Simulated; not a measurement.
**SnF: a trial structure relaxed**

The task: take a trial cell of SnF to zero force and stress.

Method: DFT PBE, scalar-relativistic, plane waves, PAW.

### 1 The structure to begin with

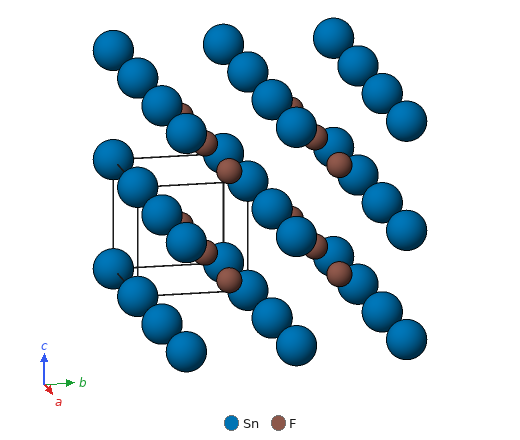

The starting structure, seen slightly off an axis (tin blue, fluorine brown). 3×2×2 cells are drawn. Atoms on the faces are drawn again on the opposite ones.

Coordinates:

```
CELL_PARAMETERS angstrom
3.17814 0.00000 0.00000
0.00000 3.17814 0.00000
0.00000 0.00000 3.17814
ATOMIC_POSITIONS crystal
Sn 0.00000 0.00000 0.00000
F 0.50000 0.50000 0.50000
```

Recipe of the guess: species swapped into a database cell of InTe (Pm-3m, No. 221), with Sn on the In sites and F on the Te sites. The dimensions are guesses.

### 2 A first look at the guess

Contents of input.yaml:

```yaml
crystal:
  lattice:
    - [3.17814246, 0.0, 0.0]
    - [0.0, 3.17814246, 0.0]
    - [0.0, 0.0, 3.17814246]
  atoms:
    - { symbol: Sn, position: [0.0, 0.0, 0.0] }
    - { symbol: F, position: [0.5, 0.5, 0.5] }
basis:
  ecutwfc: 420
kpoints:
  mp_grid: { grid: [6, 6, 6] }
hamiltonian:
  xc: pbe
scf:
  occupations: { method: gaussian, width: 0.1 }
  lower_state_search: "off"
output:
  forces: true
  stress: true
  eigenvalues: true
```

Started as:

```sh
> dft run input.yaml --threads 1 --pin off --max-ram 2560MiB --backend cpu --events-out ev --progress --plain --runs-dir out
```

Standard output (excerpt; [...] marks lines left out):

```text
[...]
SCF converged after 6 iterations
Free energy (F): -6831.753840 eV
[...]
E sigma→0 (E₀):  -6831.748741 eV
Entropy (-TS):   -0.010198 eV (-5.099 meV/atom)
Fermi energy:    11.359697 eV
[...]
--- Forces (eV/Å), atoms counted from 1 ---
  atom   1  Sn    -0.00000000    -0.00000000     0.00000000
  atom   2  F      0.00000000    -0.00000000     0.00000000
[...]
--- Stress (GPa, compression-positive) ---
       10.936051       0.000000       0.000000
        0.000000      10.936051       0.000000
        0.000000       0.000000      10.936051
  P = ⅓ Tr σ = 10.9361 GPa (109.361 kbar)
--- Band table (eV; the first three rows and the last of 20) ---
  k-point 0: bands = ["-12.7255", "-10.9309", "-10.9309", "-10.6392", "-10.6392", "-10.6392", "2.0061", "5.9727", "5.9727", "5.9727", "17.4006", "17.4006", "17.4006", "18.5319", "18.5319"]
[...]
```

Run time: 0.66 s. Hardware: 1 thread of Arm Neoverse V2, shared host; peak memory 0.27 GiB.

Read-out: pressure 10.9 GPa, largest force 0.00 eV/Å, gap on this mesh none (metal). A cheap, loose relaxation comes first.

### 3 Rough relaxation on the coarse mesh

Changes to input.yaml since step 2:

```diff
@@ -21 +21,6 @@
   eigenvalues: true
+relax:
+  adjacent_minimum: "off"
+  f_tol: 0.04
+  max_steps: 70
+  cell: { stress_tol: 0.4 }
```

Started as:

```sh
> dft run input.yaml --threads 1 --pin off --max-ram 2560MiB --backend cpu --events-out ev --progress --plain --runs-dir out
```

Standard output:

```text
Warning: RAYON_NUM_THREADS=1 ignored (pool sized by the plan → 1); use --threads N
Engine: dft, aarch64-unknown-linux-gnu
Pseudopotentials: kind: paw
Pseudopotential: Sn, paw, valence charge 14, recommended cutoff 420 eV (normal), Sn.paw
Pseudopotential: F, paw, valence charge 7, recommended cutoff 420 eV (normal), F.paw
Functional definition: PBE
  parameter kappa = 0.804
  parameter beta = 0.06672455060314922
  exchange = pbe_x(kappa = kappa, mu = beta*pi^2/3)
  correlation = pbe_c(beta = beta)
Crystal: 2 atoms, lattice volume = 32.101 Å³
Basis set: ecut = 420 eV, 619 PW (Γ), exchange–correlation on 48×48×48 points (8 copies of the dense FFT grid, shifted against one another)
Bands: 15, of which v1, the nominal top of the filled ones, is band 11 counted from 1 (10 counted from 0)
Symmetry: 48 space group operations
Space group: Pm-3m (ITA 221), of the structure as read, at distance tolerance 3.2e-5 Å
k-points: 20 of 216
Non-local potential: Sn, projectors of the file, l = 0: 2, l = 1: 2, l = 2: 2, l = 3: 2
Non-local potential: F, projectors of the file, l = 0: 2, l = 1: 2, l = 2: 1
PAW form: soft (Blöchl's): semilocal exchange-correlation on the pseudo side does not see the compensation charge
PAW one-centre angular grid: Sn, 590 points (default); XC on 64 Gauss nodes
PAW one-centre angular grid: F, 110 points (default); XC on 64 Gauss nodes
Initial density: superposition of atomic densities (neutral atoms: chi_scale 0, normalization atom), corrected by the library's trained network
Initial wavefunctions: pseudopotential atomic-orbital guess
Functional: x = pbe(κ = 0.804, μ = 0.2195149727645171), c = pbe(β = 0.06672455060314922)
SCF iter   1: F=—  HF=-6831.754590 eV  |F-HF|=—  |Δ(HF+E_count)|=         —  Δρ=2.59e-3  dr2=1.77e-3  ethr=1.77e-3  ⟨swp⟩=5.3  Hψ=1555  notcnv=0
preconditioner: auto → none  [insulator: Δε(μ)=0.334 eV  Ē_g=21.556 eV  σ=0.100 eV  W_gap=0.65  n_scr=6 (ndim 8)  ℏωp=30.0 eV  f_vac=0.000  D(μ)=2.00/eV (n_scr^D=18)  ε∞_Penn≈2.9]
SCF iter   2: F=—  HF=-6831.753757 eV  |F-HF|=—  |Δ(HF+E_count)|=   8.33e-4  Δρ=7.16e-4  dr2=1.08e-4  ethr=8.42e-6  ⟨swp⟩=2.5  Hψ=608  notcnv=0
SCF iter   3: F=—  HF=-6831.753862 eV  |F-HF|=—  |Δ(HF+E_count)|=   1.05e-4  Δρ=1.80e-4  dr2=7.06e-6  ethr=5.16e-7  ⟨swp⟩=2.1  Hψ=464  notcnv=0
SCF iter   4: F=—  HF=-6831.753839 eV  |F-HF|=—  |Δ(HF+E_count)|=   2.28e-5  Δρ=6.21e-5  dr2=7.48e-7  ethr=3.36e-8  ⟨swp⟩=2.4  Hψ=454  notcnv=0
iter 5 did not close the SCF: its close was put off for the readings that it lacked (scf_convergence_deferred on its scf_iter line)
SCF iter   5: F=-6831.753840 eV  HF=-6831.753840 eV  |F-HF|=3.91e-9  |Δ(HF+E_count)|=   1.34e-6  Δρ=3.14e-6  dr2=1.51e-9  ethr=3.56e-9  ⟨swp⟩=2.0  Hψ=393  notcnv=0
SCF iter   6: F=-6831.753840 eV  HF=-6831.753840 eV  |F-HF|=1.55e-11  |Δ(HF+E_count)|=   4.60e-9  Δρ=3.34e-7  dr2=2.81e-11  ethr=7.18e-12  ⟨swp⟩=2.7  Hψ=1023  notcnv=0
SCF 1 converged in 6 iterations: F = -6831.753840 eV  dr2 = 2.81e-11
relax step   1: F+E_penalty+E_count = -6831.75384008 eV  Δ(F+E_penalty+E_count) = +0.000e0 eV  max|allowed force component| = 3.760e-29 eV/Å  Δτ_max = 0.0000 Å  P = +10.936 GPa  Ω = 32.101 Å³  (6 SCF iters, dr2 threshold 1.00e-7 eV, accepted)
Crystal: 2 atoms, lattice volume = 37.028 Å³
Basis set: ecut = 420 eV, 739 PW (Γ), exchange–correlation on 48×48×48 points (8 copies of the dense FFT grid, shifted against one another)
Initial density: handed on by an earlier stage of this run
Initial wavefunctions: those handed on with the density
iter 1 solved again at ethr=8.34e-4 eV; its pass at ethr=3.10e-3 eV (dr2=1.75e-1 eV) is discarded
SCF iter   1: F=—  HF=-6831.916690 eV  |F-HF|=—  |Δ(HF+E_count)|=         —  Δρ=1.76e-2  dr2=1.75e-1  ethr=8.34e-4  ⟨swp⟩=1.0  Hψ=2079  notcnv=0
preconditioner: auto → none  [insulator: Δε(μ)=0.294 eV  Ē_g=20.755 eV  σ=0.100 eV  W_gap=0.75  n_scr=6 (ndim 8)  ℏωp=28.0 eV  f_vac=0.000  D(μ)=2.32/eV (n_scr^D=26)  ε∞_Penn≈2.8]
SCF iter   2: F=—  HF=-6831.872996 eV  |F-HF|=—  |Δ(HF+E_count)|=   4.37e-2  Δρ=5.67e-3  dr2=2.19e-2  ethr=8.32e-4  ⟨swp⟩=2.0  Hψ=399  notcnv=0
SCF iter   3: F=—  HF=-6831.865715 eV  |F-HF|=—  |Δ(HF+E_count)|=   7.28e-3  Δρ=5.60e-4  dr2=1.70e-4  ethr=1.04e-4  ⟨swp⟩=1.1  Hψ=461  notcnv=0
SCF iter   4: F=—  HF=-6831.865661 eV  |F-HF|=—  |Δ(HF+E_count)|=   5.45e-5  Δρ=1.65e-4  dr2=4.14e-6  ethr=8.09e-7  ⟨swp⟩=2.0  Hψ=372  notcnv=0
SCF iter   5: F=—  HF=-6831.865664 eV  |F-HF|=—  |Δ(HF+E_count)|=   2.81e-6  Δρ=4.73e-5  dr2=4.57e-7  ethr=1.97e-8  ⟨swp⟩=2.0  Hψ=459  notcnv=0
SCF iter   6: F=-6831.865664 eV  HF=-6831.865664 eV  |F-HF|=3.18e-8  |Δ(HF+E_count)|=   1.00e-7  Δρ=1.25e-5  dr2=3.62e-8  ethr=9.52e-10  ⟨swp⟩=6.0  Hψ=1415  notcnv=0
SCF 2 converged in 6 iterations: F = -6831.865664 eV  dr2 = 3.62e-8
relax step   2: F+E_penalty+E_count = -6831.86566360 eV  Δ(F+E_penalty+E_count) = -1.118e-1 eV  max|allowed force component| = 1.413e-30 eV/Å  Δτ_max = 0.0000 Å  P = -1.542 GPa  Ω = 37.028 Å³  energy of the carried Pulay correction = -1.289e-2 eV  (6 SCF iters, dr2 threshold 2.00e-7 eV, accepted)
Crystal: 2 atoms, lattice volume = 36.339 Å³
iter 1 solved again at ethr=1.65e-5 eV; its pass at ethr=3.10e-3 eV (dr2=3.46e-3 eV) is discarded
SCF iter   1: F=—  HF=-6831.872077 eV  |F-HF|=—  |Δ(HF+E_count)|=         —  Δρ=2.45e-3  dr2=3.13e-3  ethr=1.65e-5  ⟨swp⟩=1.4  Hψ=1961  notcnv=0
preconditioner: auto → none  [insulator: Δε(μ)=0.286 eV  Ē_g=20.829 eV  σ=0.100 eV  W_gap=0.75  n_scr=6 (ndim 8)  ℏωp=28.2 eV  f_vac=0.000  D(μ)=2.34/eV (n_scr^D=26)  ε∞_Penn≈2.8]
SCF iter   2: F=—  HF=-6831.871360 eV  |F-HF|=—  |Δ(HF+E_count)|=   7.17e-4  Δρ=8.47e-4  dr2=4.48e-4  ethr=1.49e-5  ⟨swp⟩=1.1  Hψ=303  notcnv=0
SCF iter   3: F=—  HF=-6831.871218 eV  |F-HF|=—  |Δ(HF+E_count)|=   1.42e-4  Δρ=9.52e-5  dr2=5.05e-6  ethr=2.13e-6  ⟨swp⟩=1.6  Hψ=323  notcnv=0
SCF iter   4: F=—  HF=-6831.871156 eV  |F-HF|=—  |Δ(HF+E_count)|=   6.17e-5  Δρ=1.84e-5  dr2=4.03e-8  ethr=2.41e-8  ⟨swp⟩=2.1  Hψ=392  notcnv=0
iter 5 did not close the SCF: its close was put off for the readings that it lacked (scf_convergence_deferred on its scf_iter line)
SCF iter   5: F=-6831.871156 eV  HF=-6831.871156 eV  |F-HF|=5.51e-9  |Δ(HF+E_count)|=   5.60e-8  Δρ=3.51e-6  dr2=4.39e-9  ethr=1.92e-10  ⟨swp⟩=2.0  Hψ=493  notcnv=0
SCF iter   6: F=-6831.871156 eV  HF=-6831.871156 eV  |F-HF|=9.09e-12  |Δ(HF+E_count)|=   2.64e-9  Δρ=6.96e-7  dr2=9.07e-11  ethr=2.09e-11  ⟨swp⟩=1.8  Hψ=897  notcnv=0
SCF 3 converged in 6 iterations: F = -6831.871156 eV  dr2 = 9.07e-11
relax step   3: F+E_penalty+E_count = -6831.87115634 eV  Δ(F+E_penalty+E_count) = -5.493e-3 eV  max|allowed force component| = 1.052e-30 eV/Å  Δτ_max = 0.0000 Å  P = -0.209 GPa  Ω = 36.339 Å³  energy of the carried Pulay correction = -1.120e-2 eV  (6 SCF iters, dr2 threshold 2.00e-7 eV, accepted)
Initial wavefunctions: pseudopotential atomic-orbital guess (no wavefunctions were taken with the density)
iter 1 solved again at ethr=1.68e-6 eV; its pass at ethr=3.10e-3 eV (dr2=3.53e-4 eV) is discarded
SCF iter   1: F=—  HF=-6831.894844 eV  |F-HF|=—  |Δ(HF+E_count)|=         —  Δρ=1.68e-3  dr2=1.68e-4  ethr=1.68e-6  ⟨swp⟩=2.7  Hψ=2245  notcnv=0
preconditioner: auto → none  [insulator: Δε(μ)=0.296 eV  Ē_g=20.832 eV  σ=0.100 eV  W_gap=0.77  n_scr=6 (ndim 8)  ℏωp=28.2 eV  f_vac=0.000  D(μ)=2.36/eV (n_scr^D=26)  ε∞_Penn≈2.8]
SCF iter   2: F=—  HF=-6831.895001 eV  |F-HF|=—  |Δ(HF+E_count)|=   1.57e-4  Δρ=6.62e-4  dr2=1.91e-5  ethr=8.02e-7  ⟨swp⟩=2.0  Hψ=499  notcnv=0
SCF iter   3: F=—  HF=-6831.895016 eV  |F-HF|=—  |Δ(HF+E_count)|=   1.46e-5  Δρ=1.30e-4  dr2=8.55e-7  ethr=9.09e-8  ⟨swp⟩=2.0  Hψ=501  notcnv=0
SCF iter   4: F=—  HF=-6831.895020 eV  |F-HF|=—  |Δ(HF+E_count)|=   4.14e-6  Δρ=7.46e-6  dr2=1.34e-8  ethr=4.07e-9  ⟨swp⟩=2.0  Hψ=509  notcnv=0
SCF iter   5: F=—  HF=-6831.895020 eV  |F-HF|=—  |Δ(HF+E_count)|=   1.05e-9  Δρ=2.54e-6  dr2=1.32e-9  ethr=6.38e-11  ⟨swp⟩=2.0  Hψ=477  notcnv=0
SCF iter   6: F=-6831.895020 eV  HF=-6831.895020 eV  |F-HF|=1.82e-12  |Δ(HF+E_count)|=   1.07e-9  Δρ=2.46e-7  dr2=9.53e-12  ethr=6.10e-12  ⟨swp⟩=4.0  Hψ=894  notcnv=0
SCF 4 converged in 6 iterations: F = -6831.895020 eV  dr2 = 9.53e-12
relax step   4: F+E_penalty+E_count = -6831.89502011 eV  Δ(F+E_penalty+E_count) = -2.386e-2 eV  max|allowed force component| = 1.759e-30 eV/Å  Δτ_max = 0.0000 Å  P = +0.848 GPa  Ω = 36.339 Å³  stress off target by 8.48e-1 GPa  SCF on the basis re-selected at this cell (its energy is not comparable with the rows above)  (6 SCF iters)
basis re-selected at this cell: Δ(F+E_penalty+E_count) = -2.386e-2 eV, ΔP = +1.057 GPa vs the last step (what re-selecting the basis moved, of the pressure what is left beyond the Pulay correction that the steps carried, after the strain that the cell walked since its last selection, with what the two solves' SCF thresholds leave and, on support functions, any second-order correction that the steps lacked; it is no measure of the basis error at this ecutwfc). This SCF's stress stands 8.48e-1 GPa from its target on what of the cell is left free (relax.cell.stress_tol is 4.00e-1 GPa) and its largest allowed force component is 1.76e-30 eV/Å (relax.f_tol is 4.00e-2 eV/Å): not within both, so this SCF does not close the relaxation
Crystal: 2 atoms, lattice volume = 36.770 Å³
iter 1 solved again at ethr=6.37e-6 eV; its pass at ethr=3.10e-3 eV (dr2=1.34e-3 eV) is discarded
SCF iter   1: F=—  HF=-6831.895617 eV  |F-HF|=—  |Δ(HF+E_count)|=         —  Δρ=1.58e-3  dr2=1.30e-3  ethr=6.37e-6  ⟨swp⟩=2.4  Hψ=1877  notcnv=0
preconditioner: auto → none  [insulator: Δε(μ)=0.292 eV  Ē_g=20.768 eV  σ=0.100 eV  W_gap=0.78  n_scr=6 (ndim 8)  ℏωp=28.1 eV  f_vac=0.000  D(μ)=2.38/eV (n_scr^D=26)  ε∞_Penn≈2.8]
SCF iter   2: F=—  HF=-6831.895319 eV  |F-HF|=—  |Δ(HF+E_count)|=   2.98e-4  Δρ=5.19e-4  dr2=1.78e-4  ethr=6.18e-6  ⟨swp⟩=1.2  Hψ=304  notcnv=0
SCF iter   3: F=—  HF=-6831.895209 eV  |F-HF|=—  |Δ(HF+E_count)|=   1.10e-4  Δρ=5.20e-5  dr2=1.40e-6  ethr=8.48e-7  ⟨swp⟩=1.8  Hψ=328  notcnv=0
iter 4 did not close the SCF: its close was put off for the readings that it lacked (scf_convergence_deferred on its scf_iter line)
SCF iter   4: F=-6831.895209 eV  HF=-6831.895209 eV  |F-HF|=1.23e-8  |Δ(HF+E_count)|=   5.68e-9  Δρ=1.07e-5  dr2=1.35e-8  ethr=6.65e-9  ⟨swp⟩=2.5  Hψ=454  notcnv=0
iter 5 did not close the SCF: its close was put off for the readings that it lacked (scf_convergence_deferred on its scf_iter line)
SCF iter   5: F=-6831.895209 eV  HF=-6831.895209 eV  |F-HF|=2.75e-9  |Δ(HF+E_count)|=   1.77e-8  Δρ=3.07e-6  dr2=2.46e-9  ethr=6.41e-11  ⟨swp⟩=2.0  Hψ=496  notcnv=0
SCF iter   6: F=-6831.895209 eV  HF=-6831.895209 eV  |F-HF|=3.64e-12  |Δ(HF+E_count)|=   1.38e-9  Δρ=3.12e-7  dr2=2.73e-11  ethr=1.17e-11  ⟨swp⟩=1.0  Hψ=873  notcnv=0
SCF 5 converged in 6 iterations: F = -6831.895209 eV  dr2 = 2.73e-11
relax step   5: F+E_penalty+E_count = -6831.89520881 eV  Δ(F+E_penalty+E_count) = -1.887e-4 eV  max|allowed force component| = 1.265e-30 eV/Å  Δτ_max = 0.0000 Å  P = +0.137 GPa  Ω = 36.770 Å³  energy of the carried Pulay correction = -1.125e-3 eV  (6 SCF iters, dr2 threshold 2.00e-7 eV, accepted)
iter 1 solved again at ethr=3.70e-7 eV; its pass at ethr=3.10e-3 eV (dr2=7.77e-5 eV) is discarded
SCF iter   1: F=—  HF=-6831.896481 eV  |F-HF|=—  |Δ(HF+E_count)|=         —  Δρ=1.11e-4  dr2=6.76e-7  ethr=3.70e-7  ⟨swp⟩=2.9  Hψ=2283  notcnv=0
preconditioner: auto → none  [insulator: Δε(μ)=0.287 eV  Ē_g=20.766 eV  σ=0.100 eV  W_gap=0.77  n_scr=6 (ndim 8)  ℏωp=28.1 eV  f_vac=0.000  D(μ)=2.37/eV (n_scr^D=26)  ε∞_Penn≈2.8]
SCF iter   2: F=—  HF=-6831.896430 eV  |F-HF|=—  |Δ(HF+E_count)|=   5.10e-5  Δρ=4.59e-5  dr2=9.12e-8  ethr=3.22e-9  ⟨swp⟩=2.0  Hψ=506  notcnv=0
SCF iter   3: F=—  HF=-6831.896430 eV  |F-HF|=—  |Δ(HF+E_count)|=   4.65e-7  Δρ=8.26e-6  dr2=3.00e-9  ethr=4.35e-10  ⟨swp⟩=2.0  Hψ=504  notcnv=0
iter 4 did not close the SCF: its close was put off for the readings that it lacked (scf_convergence_deferred on its scf_iter line)
SCF iter   4: F=-6831.896430 eV  HF=-6831.896430 eV  |F-HF|=9.09e-12  |Δ(HF+E_count)|=   1.93e-8  Δρ=4.03e-7  dr2=3.44e-11  ethr=1.43e-11  ⟨swp⟩=2.0  Hψ=513  notcnv=0
iter 5 did not close the SCF: its close was put off for the readings that it lacked (scf_convergence_deferred on its scf_iter line)
SCF iter   5: F=-6831.896430 eV  HF=-6831.896430 eV  |F-HF|=9.09e-12  |Δ(HF+E_count)|=  3.27e-11  Δρ=1.32e-7  dr2=4.03e-12  ethr=1.00e-12  ⟨swp⟩=1.8  Hψ=425  notcnv=0
SCF iter   6: F=-6831.896430 eV  HF=-6831.896430 eV  |F-HF|=1.82e-12  |Δ(HF+E_count)|=  7.28e-12  Δρ=7.12e-9  dr2=8.02e-15  ethr=1.00e-12  ⟨swp⟩=2.0  Hψ=766  notcnv=0
SCF 6 converged in 6 iterations: F = -6831.896430 eV  dr2 = 8.02e-15
relax step   6: F+E_penalty+E_count = -6831.89643021 eV  Δ(F+E_penalty+E_count) = -1.221e-3 eV  max|allowed force component| = 3.402e-30 eV/Å  Δτ_max = 0.0000 Å  P = +0.149 GPa  Ω = 36.770 Å³  stress off target by 1.49e-1 GPa  SCF on the basis re-selected at this cell (its energy is not comparable with the rows above)  (6 SCF iters)
basis re-selected at this cell: Δ(F+E_penalty+E_count) = -1.221e-3 eV, ΔP = +0.013 GPa vs the last step (what re-selecting the basis moved, of the pressure what is left beyond the Pulay correction that the steps carried, after the strain that the cell walked since its last selection, with what the two solves' SCF thresholds leave and, on support functions, any second-order correction that the steps lacked; it is no measure of the basis error at this ecutwfc). This SCF's stress stands 1.49e-1 GPa from its target on what of the cell is left free (relax.cell.stress_tol is 4.00e-1 GPa) and its largest allowed force component is 3.40e-30 eV/Å (relax.f_tol is 4.00e-2 eV/Å): within both
SCF converged after 6 iterations
Free energy (F): -6831.896430 eV
Harris-Foulkes:  -6831.896430 eV  (|F-HF|=1.82e-12)
Internal energy: -6831.884602 eV  (E = F + TS)
E sigma→0 (E₀):  -6831.890516 eV
Entropy (-TS):   -0.011829 eV (-5.914 meV/atom)
Fermi energy:    9.222005 eV
--- Per-component energies (eV) ---
  E_band       = -116.130981
  E_kinetic    = 390.057756
  E_local      = -1309.578308  (includes V_loc(G=0)·N_el)
  E_nonlocal   = 40.164899
  E_hartree    = 687.998257
  E_xc         = -462.551664
  E_vxc        = -198.093150  (∫ρ·V_xc dr)
  E_paw        = -4332.575006  (= ΣΔE_a)
  E_vpaw       = -414.680718  (= ΣTr[D̂ρ^β])
  E_aug_tail   = 0.002026  (compensation charges beyond the density's cutoff)
  E_ewald      = -1845.402562
  E_smearing   = -0.011829  (= −TS)
  E_closure    = 0.000000  (closes the sum)
  Σ components = -6831.896430   (vs F -6831.896430, Δ=0.00e0)
--- Forces (eV/Å), atoms counted from 1 ---
  atom   1  Sn     0.00000000    -0.00000000    -0.00000000
  atom   2  F     -0.00000000    -0.00000000    -0.00000000
  max |Σ_I F_I| component: 6.87e-30 eV/Å
--- Stress (GPa, compression-positive) ---
        0.149332      -0.000000       0.000000
       -0.000000       0.149332      -0.000000
        0.000000      -0.000000       0.149332
  P = ⅓ Tr σ = 0.1493 GPa (1.493 kbar)
--- Band table (eV; the first three rows and the last of 20) ---
  k-point 0: bands = ["-14.0112", "-12.9517", "-12.9517", "-12.7587", "-12.7587", "-12.7587", "0.3547", "4.5637", "4.5637", "4.5637", "14.4921", "14.4921", "14.4921", "16.2598", "16.2598"]
  k-point 1: bands = ["-13.9835", "-12.9499", "-12.9143", "-12.7704", "-12.7704", "-12.7577", "0.3832", "4.6350", "4.6350", "4.6834", "11.8191", "14.5426", "14.5426", "16.5698", "18.6257"]
  k-point 2: bands = ["-13.9276", "-12.9462", "-12.8392", "-12.7938", "-12.7938", "-12.7558", "0.4289", "4.7813", "4.7813", "5.2407", "8.8565", "14.6347", "14.6347", "17.4931", "20.9413"]
  k-point 19: bands = ["-13.7528", "-12.8581", "-12.8581", "-12.8581", "-12.7081", "-12.7081", "4.1239", "4.1239", "4.1239", "6.0257", "8.7524", "8.7524", "8.7524", "18.1467", "18.1467"]
--- Relaxed structure (4 steps of the walk, 4 accepted, 2 SCFs on fresh bases) ---
  F+E_penalty+E_count = -6831.89643021 eV   max|allowed force component| = 3.402e-30 eV/Å   (the final SCF, on the basis selected at the relaxed cell)
  cell:  # Å, volume = 36.7702 Å³
    - [3.3253089812684387, 1.5407439555097885e-33, 1.6049416203226963e-33]
    - [1.6049416203226963e-33, 3.3253089812684387, 0.0]
    - [1.348150961071065e-33, 0.0, 3.3253089812684387]
  atoms:
    - { symbol: Sn, position: [5.332732476255218e-33, -3.231959076518373e-34, -2.8705563051175164e-49] }
    - { symbol: F, position: [0.5, 0.5, 0.5] }
```

Run time: 4.2 s. Hardware: 1 thread of Arm Neoverse V2, shared host; peak memory 0.28 GiB.

Step by step:

| step | E - E(step 1) (eV/cell) | largest force component (eV/Å) | pressure (GPa) | volume (Å³) |
| --- | --- | --- | --- | --- |
| 1 | 0.0000 | 0.0000 | 10.94 | 32.10 |
| 2 | -0.1118 | 0.0000 | -1.54 | 37.03 |
| 3 | -0.1173 | 0.0000 | -0.21 | 36.34 |
| 4 | -0.1412 | 0.0000 | 0.85 | 36.34 |
| 5 | -0.1414 | 0.0000 | 0.14 | 36.77 |
| 6 | -0.1426 | 0.0000 | 0.15 | 36.77 |

Step 1 is the start. Steps 4, 6 each repeat the geometry before them on a plane-wave basis chosen anew, so the energy can jump there without any move.

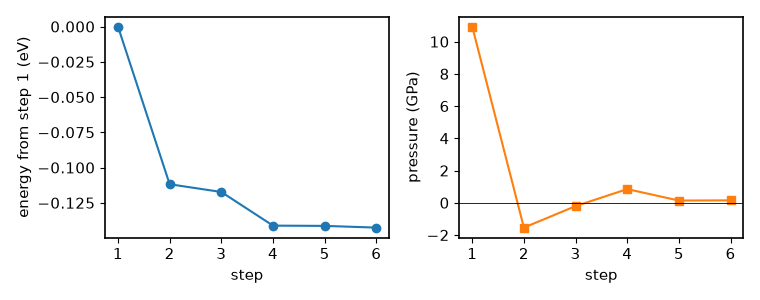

Energy and pressure along the relaxation.

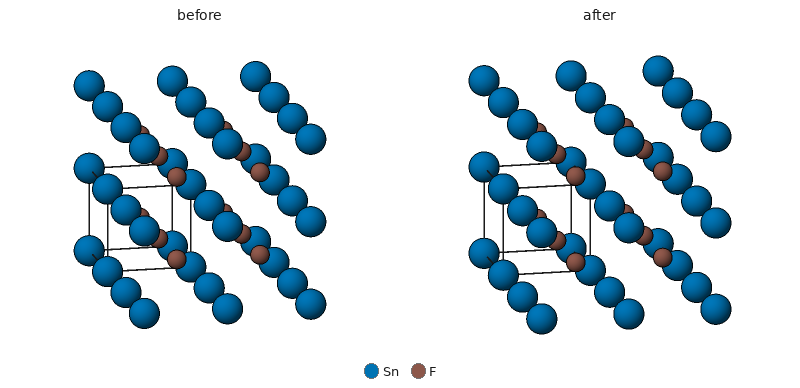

The structure before (left) and after (right) the relaxation, drawn at the same scale.

|  | before | after | change |
| --- | --- | --- | --- |
| a (Å) | 3.178 | 3.325 | +4.6 % |
| b (Å) | 3.178 | 3.325 | +4.6 % |
| c (Å) | 3.178 | 3.325 | +4.6 % |
| volume (Å³/atom) | 16.05 | 18.39 | +14.5 % |
| shortest distance (Å) | 2.752 | 2.880 | +4.6 % |
| space group (0.01 Å) | Pm-3m | Pm-3m | same |

The run keeps the 48 symmetry operations of the start, so it could not have lowered the symmetry.

(Continued in part 2 of 2.)
